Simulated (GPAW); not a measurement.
# Deformation density of Ni₃Ge

Ni₃Ge in the cubic space group Pm3̄m, with a = 3.586 Å. Plotted is the PBE density from GPAW (a 450 eV cutoff and 7 × 7 × 7 k-points) minus the superposed densities of free spherical atoms, in a plane that holds the shortest Ge–Ni distance. The cell and the atoms were relaxed with PBE first. The run is spin-polarised and started ferromagnetic. Orange marks more electrons than in the free atoms, purple fewer; grey discs hide the 0.65 Å about each nucleus in or near the plane.

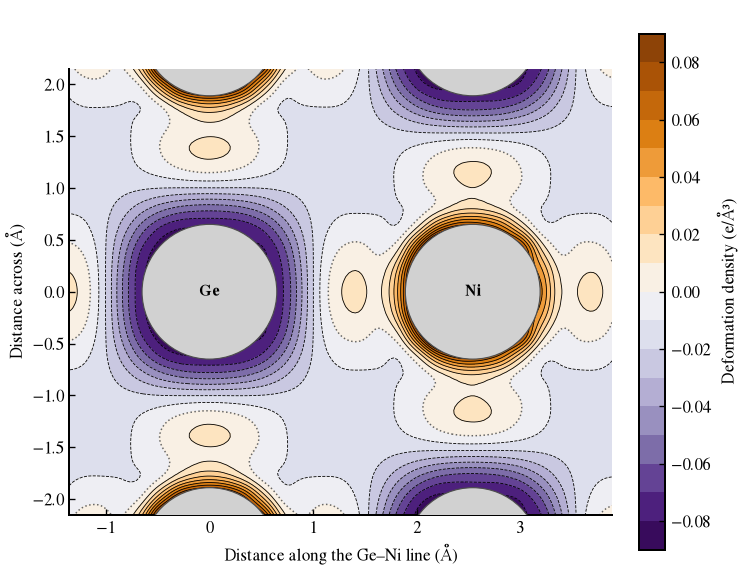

Ge and Ni are 2.54 Å apart. Halfway between them the deformation density is 0.013 e/Å³. Whether Ni₃Ge takes this structure at room conditions isn't tested here.

Values given without a source come from calculations.

Measured cost: 29 s on 4 MPI ranks of Arm Neoverse N1, shared host (GPAW, SCF and density, PBE, spin-polarised, Ni3Ge, 4 atoms, k-mesh 7×7×7, cutoff 450 eV).
